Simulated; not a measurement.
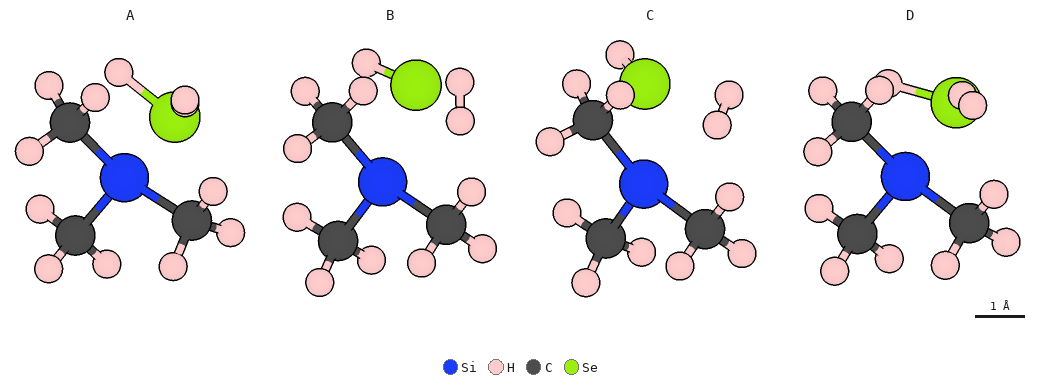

4 geometries from one constrained relaxation of C3H12SeSi, in shuffled order. The picture is a ball-and-stick view, seen from a free direction.

The reaction that was planned forms Si1–Se7, H2–H6 and breaks Si1–H2, H6–Se7 (atoms numbered from 1 in input order).

These are results of an electronic-structure code, RKS PBE0-D4/def2-SVP, not measurements. Set-up: held fixed: the distance between atoms 1 (Si) and 7 (Se), the distance between atoms 2 (H) and 6 (H), the distance between atoms 1 (Si) and 2 (H), the distance between atoms 6 (H) and 7 (Se), counting from 1; force threshold 0.04 eV/Å; at most 150 steps.

Order the frames from highest to lowest energy.

C, B, D, A. They are steps 0, 5, 9, 19, at +68.6 kJ/mol, +37.1 kJ/mol, +8.59 kJ/mol relative to the last. The Se atom moves most after the best rigid fit: 1.31 Å. By element the largest moves are Se 1.31 Å, H 0.95 Å, C 0.44 Å, Si 0.21 Å. Among the contacts that change: H–Si 2.810 → 2.098 Å, H–Se 1.401 → 1.475 Å, C–Si 1.908 → 1.862 Å, C–Si 1.890 → 1.868 Å. Bond angles that change, for instance: C–Si–C 120.3° → 110.4°, C–Si–C 115.7° → 119.3°, Si–C–H 111.8° → 108.9°. After 18 accepted moves (19 points after the start) the energy has fallen by 68.6 kJ/mol. Largest force component left free by the constraints: 1.4 eV/Å at the start, 0.012 eV/Å at the end. The line search rejected the trial step at point 14 of the run, counted from 0. The forces were under the threshold at step 15 (counted from 0), but the run went on from there.

The PBE0-D4/def2-SVP run behind this (17 atoms in its input) took 44 s on one NVIDIA H100 GPU, with 5 threads of AMD EPYC 7R13. Launch command: `dft run in.yaml --threads 5 --pin off --events-out ev --progress --plain --max-ram 66560MiB --backend cuda --devices 0, --max-vram 37GiB`. The host and GPU were shared, and the program was a development build.
